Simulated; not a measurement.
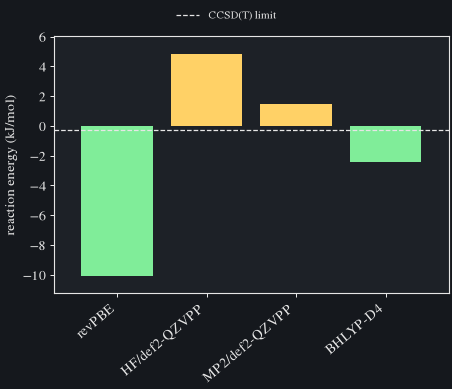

Electronic reaction energy of CH₆OSSi (CO[SiH2]S) + SiH₃ ([SiH3]) [doublet] → CH₅OSSi (CO[SiH]S) [doublet] + SiH₄ ([SiH4]) (SMILES in brackets) at several levels (functionals in def2-TZVPP unless a basis is named), isolated molecules at PBE0-D4 triple-zeta geometries, minima by their frequencies, no zero-point or thermal terms. The line is frozen-core CCSD(T) at the basis limit (MP2 extrapolated from triple and quadruple zeta, plus CCSD(T) less MP2 in a smaller set). No dispersion term is added to revPBE. The distance of MP2/def2-QZVPP to the limit includes basis error.

What do zero-point energy and temperature add?

Answer. Zero-point change 1.5 kJ/mol; at 298.15 K and 1 bar the CCSD(T) limit plus thermal terms gives an enthalpy of reaction of 1.1 and a free energy of 3.3 kJ/mol (harmonic PBE0-D4 modes, ideal gas).

Give the values.

Answer.
| level | kJ/mol | less CCSD(T) limit |
| --- | --- | --- |
| revPBE | −10.1 | −9.8 |
| HF/def2-QZVPP | 4.8 | 5.1 |
| MP2/def2-QZVPP | 1.5 | 1.7 |
| BHLYP-D4 | −2.4 | −2.1 |
| CCSD(T) limit | −0.3 | 0.0 |

Known limits of this run: one conformer of each flexible molecule.
